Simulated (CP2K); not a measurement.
# GeSiNH7 (SMILES [SiH3][NH][GeH3]) at PBE/DZVP-MOLOPT-SR-GTH (core potential)

What is the vertical singlet–triplet gap of GeSiNH7 at PBE/DZVP-MOLOPT-SR-GTH (core potential)? 

The calculation is run with CP2K 2026.2.

1 further run of the same task is left out (set aside as unsound or not needed).

### 1 The system as given

GeSiNH7 has 10 atoms, charge 0, and is taken as a singlet. As SMILES, `[SiH3][NH][GeH3]`. The coordinates come from a PBE0-D4/def2-TZVP relaxation.

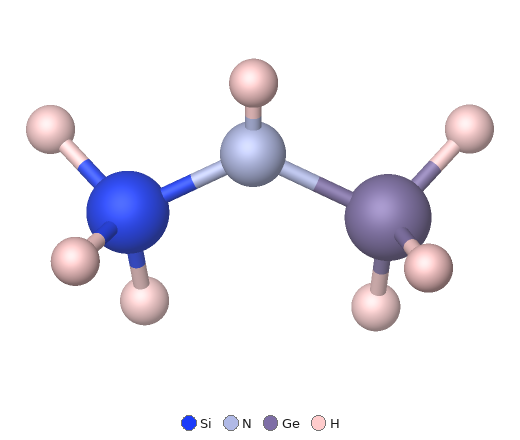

Viewed from a chosen angle; silicon blue, nitrogen light blue, germanium purple, hydrogen pink.

### 2 A single-point energy at PBE/DZVP-MOLOPT-SR-GTH (core potential)

The input, molecule.xyz:

```xyz
10

Si    -1.146800     0.522200    -0.945600
N      0.461400     0.319100    -0.375700
Ge     1.020100    -0.675800     1.066200
H     -1.923700    -0.668500    -0.512900
H     -1.160200     0.627200    -2.430500
H     -1.835500     1.735800    -0.416100
H      1.159100     0.952900    -0.736500
H     -0.018900    -1.787400     1.262400
H      1.119900     0.180400     2.345600
H      2.407800    -1.257200     0.745900
```

The input, mol.inp:

```
&GLOBAL
   PROJECT_NAME mol
   RUN_TYPE ENERGY
   PRINT_LEVEL MEDIUM
&END

&FORCE_EVAL
   METHOD QUICKSTEP
   &DFT
      BASIS_SET_FILE_NAME BASIS_MOLOPT
      POTENTIAL_FILE_NAME GTH_POTENTIALS
      CHARGE 0
      MULTIPLICITY 1
      &QS
         METHOD GPW
         EPS_DEFAULT 1.0E-10
      &END
      &MGRID
         CUTOFF 400
         REL_CUTOFF 50
         NGRIDS 4
      &END
      &POISSON
         PERIODIC NONE
         POISSON_SOLVER MULTIPOLE
      &END
      &SCF
         SCF_GUESS ATOMIC
         EPS_SCF 1.0E-06
         MAX_SCF 80
         ADDED_MOS 10
         &DIAGONALIZATION
            ALGORITHM STANDARD
         &END
         &MIXING
            METHOD BROYDEN_MIXING
            ALPHA 0.3
            NBUFFER 8
         &END
      &END
      &XC
         &XC_FUNCTIONAL PBE
         &END
      &END
      &PRINT
         &MOMENTS
            PERIODIC F
            REFERENCE COM
            MAX_MOMENT 1
         &END
         &MO ON
            ENERGIES T
            OCCUPATION_NUMBERS T
            NDIGITS 6
            &EACH
               QS_SCF 0
            &END
            ADD_LAST NUMERIC
         &END
         &HIRSHFELD OFF
         &END
      &END
   &END
   &SUBSYS
      &CELL
         ABC [angstrom] 11.3 10.5 11.8
         PERIODIC NONE
      &END
      &TOPOLOGY
         COORD_FILE_NAME molecule.xyz
         COORD_FILE_FORMAT XYZ
         &CENTER_COORDINATES
         &END
      &END
      &KIND Si
         BASIS_SET DZVP-MOLOPT-SR-GTH-q4
         POTENTIAL GTH-PBE-q4
      &END
      &KIND N
         BASIS_SET DZVP-MOLOPT-SR-GTH-q5
         POTENTIAL GTH-PBE-q5
      &END
      &KIND Ge
         BASIS_SET DZVP-MOLOPT-SR-GTH-q4
         POTENTIAL GTH-PBE-q4
      &END
      &KIND H
         BASIS_SET DZVP-MOLOPT-SR-GTH-q1
         POTENTIAL GTH-PBE-q1
      &END
   &END
&END
```

On the command line:

```sh
OMP_NUM_THREADS=1 cp2k.psmp -i mol.inp > mol.out 2>&1
```

The program printed:

```text
CP2K| version string:                                       CP2K version 2026.2
[...]
 GLOBAL| Method name                                                        CP2K
[...]
 GLOBAL| Run type                                                         ENERGY
[...]
 DFT| Spin restricted Kohn-Sham (RKS) calculation                            RKS
 DFT| Multiplicity                                                             1
[...]
 DFT| Charge                                                                   0
[...]
 FUNCTIONAL| PBE:
 QS| Method:                                                                 GPW
[...]
 QS| Density cutoff [a.u.]:                                                200.0
[...]
 QS| Relative density cutoff [a.u.]:                                        25.0
[...]
                             - Atoms:                                         10
[...]
                             - Spherical basis functions:                     74
[...]
 Number of electrons:                                                         20
[...]
     1 NoMix/Diag. 0.30E+00    1.3     1.17918685       -20.9521340037 -2.10E+01
[...]
    17 Broy./Diag. 0.30E+00    1.7     0.00000081       -21.8943136522  3.01E-06
  *** SCF run converged in    17 steps ***
[...]
  Overlap energy of the core charge distribution:               0.00000204431521
  Self energy of the core charge distribution:                -53.34029318067965
  Core Hamiltonian energy:                                     15.09285487954397
  Hartree energy:                                              23.75361727228006
  Exchange-correlation energy:                                 -7.40049466764354
  Total energy:                                               -21.89431365218395
[...]
                     Mulliken Population Analysis
 #  Atom  Element  Kind  Atomic population                           Net charge
       1     Si       1          4.084303                             -0.084303
       2     N        2          5.496643                             -0.496643
       3     Ge       3          3.915805                              0.084195
       4     H        4          0.949757                              0.050243
       5     H        4          0.946023                              0.053977
       6     H        4          0.946775                              0.053225
       7     H        4          0.880196                              0.119804
       8     H        4          0.925565                              0.074435
       9     H        4          0.928439                              0.071561
      10     H        4          0.926494                              0.073506
 # Total charge                             20.000000                 -0.000000
[...]
  Dipole moment [Debye]
    X=  0.1081198E+01 Y=  0.2978313E-01 Z=  0.5400717E+00  Total=      1.2089472
 ENERGY| Total FORCE_EVAL ( QS ) energy [hartree]            -21.894313652183946
[...]
```

It took 29 s on 1 thread of Arm Neoverse V2, shared host; peak memory 1.8 GiB.

### 3 The triplet, same level

The input, molecule.inp:

```
&FORCE_EVAL
    METHOD QUICKSTEP
    &DFT
        BASIS_SET_FILE_NAME BASIS_MOLOPT
        POTENTIAL_FILE_NAME GTH_POTENTIALS
        MULTIPLICITY 3
        SPIN_POLARIZED T
        &QS
            METHOD GPW
            EPS_DEFAULT 1.0E-10
        &END
        &MGRID
            CUTOFF 400
            REL_CUTOFF 50
            NGRIDS 4
        &END
        &POISSON
            PERIODIC NONE
            POISSON_SOLVER MULTIPOLE
        &END
        &SCF
            SCF_GUESS ATOMIC
            EPS_SCF 1.0E-05
            MAX_SCF 40
            &OT
                MINIMIZER DIIS
                PRECONDITIONER FULL_ALL
            &END
            &OUTER_SCF
                EPS_SCF 1.0E-05
                MAX_SCF 2
            &END
        &END
        &XC
            &XC_FUNCTIONAL PBE
            &END
        &END
        &PRINT
            &MOMENTS
                PERIODIC F
                REFERENCE COM
                MAX_MOMENT 1
            &END
            &MO_CUBES
                NLUMO 2
                NHOMO -1
                WRITE_CUBE F
            &END
            &HIRSHFELD OFF
            &END
        &END
    &END
    &SUBSYS
        &CELL
            ABC 11.3 10.5 11.8
            PERIODIC NONE
        &END
        &COORD
            SCALED T
            Si   0.37709292   0.55219048   0.42346186
            N    0.51941150   0.53284762   0.47175847
            Ge   0.56885398   0.43809524   0.59395339
            H    0.30834071   0.43879048   0.46013136
            H    0.37590708   0.56219048   0.29762288
            H    0.31614602   0.66777143   0.46833475
            H    0.58115487   0.59320952   0.44118220
            H    0.47690708   0.33222857   0.61058051
            H    0.57768584   0.51963810   0.70237712
            H    0.69165929   0.38272381   0.56680932
        &END
        &KIND Si
            BASIS_SET DZVP-MOLOPT-SR-GTH-q4
            POTENTIAL GTH-PBE-q4
        &END
        &KIND N
            BASIS_SET DZVP-MOLOPT-SR-GTH-q5
            POTENTIAL GTH-PBE-q5
        &END
        &KIND Ge
            BASIS_SET DZVP-MOLOPT-SR-GTH-q4
            POTENTIAL GTH-PBE-q4
        &END
        &KIND H
            BASIS_SET DZVP-MOLOPT-SR-GTH-q1
            POTENTIAL GTH-PBE-q1
        &END
    &END
&END

&GLOBAL
    PROJECT molecule
    RUN_TYPE ENERGY
    PRINT_LEVEL MEDIUM
&END
```

On the command line:

```sh
OMP_NUM_THREADS=1 cp2k.psmp -i molecule.inp -o molecule.out
```

The program printed (excerpt; [...] marks lines left out):

```text
CP2K| version string:                                       CP2K version 2026.2
[...]
 GLOBAL| Method name                                                        CP2K
[...]
 GLOBAL| Run type                                                         ENERGY
[...]
 DFT| Spin unrestricted (spin-polarized) Kohn-Sham calculation               UKS
 DFT| Multiplicity                                                             3
[...]
 DFT| Charge                                                                   0
[...]
 FUNCTIONAL| PBE:
 QS| Method:                                                                 GPW
[...]
 QS| Density cutoff [a.u.]:                                                200.0
[...]
 QS| Relative density cutoff [a.u.]:                                        25.0
[...]
                             - Atoms:                                         10
[...]
                             - Spherical basis functions:                     74
[...]
 Number of electrons:                                                         11
[...]
     1 OT DIIS     0.15E+00    2.1     0.10204696       -19.2508301645 -1.93E+01
[...]
     9 OT DIIS     0.15E+00    2.4     0.00000889       -21.7036724034 -1.26E-07
  *** SCF run converged in     9 steps ***
[...]
  Overlap energy of the core charge distribution:               0.00000204431456
  Self energy of the core charge distribution:                -53.34029318067965
  Core Hamiltonian energy:                                     15.12908247933386
  Hartree energy:                                              23.83451226430098
  Exchange-correlation energy:                                 -7.32697601062689
  Total energy:                                               -21.70367240335714
[...]
                     Mulliken Population Analysis
 #  Atom  Element  Kind  Atomic population (alpha,beta) Net charge  Spin moment
       1     Si       1         2.376840     1.892916    -0.269756     0.483925
       2     N        2         2.873925     2.213141    -0.087065     0.660784
       3     Ge       3         2.374054     1.851246    -0.225299     0.522808
       4     H        4         0.477107     0.467933     0.054960     0.009174
[...]
  Dipole moment [Debye]
    X=  0.1551925E+01 Y=  0.5897192E+00 Z=  0.2663897E+00  Total=      1.6814287
[...]
 HOMO - LUMO gap [eV] :    1.743885
 ENERGY| Total FORCE_EVAL ( QS ) energy [hartree]            -21.703672403357135
[...]
```

Run time: 2 min. Hardware: 1 thread of Arm Neoverse V2, shared host; peak memory 1.2 GiB.

### 4 Summary of results

Level: PBE/DZVP-MOLOPT-SR-GTH (core potential).

| quantity | value |
| --- | --- |
| singlet: total energy | -21.89431 Eh |
| singlet: dipole moment | 1.21 D |
| singlet: HOMO energy | -5.72 eV |
| singlet: LUMO energy | -0.38 eV |
| singlet: HOMO–LUMO gap | 5.34 eV |
| triplet: total energy | -21.70367 Eh |
| triplet: dipole moment | 1.68 D |
| triplet: HOMO energy (highest over α and β) | -1.21 eV |
| triplet: ⟨S²⟩ | 2.004 |
| vertical energy of the triplet above the singlet | 5.188 eV |

In words: At this shape the triplet lies 5.19 eV (120 kcal/mol) above the singlet.
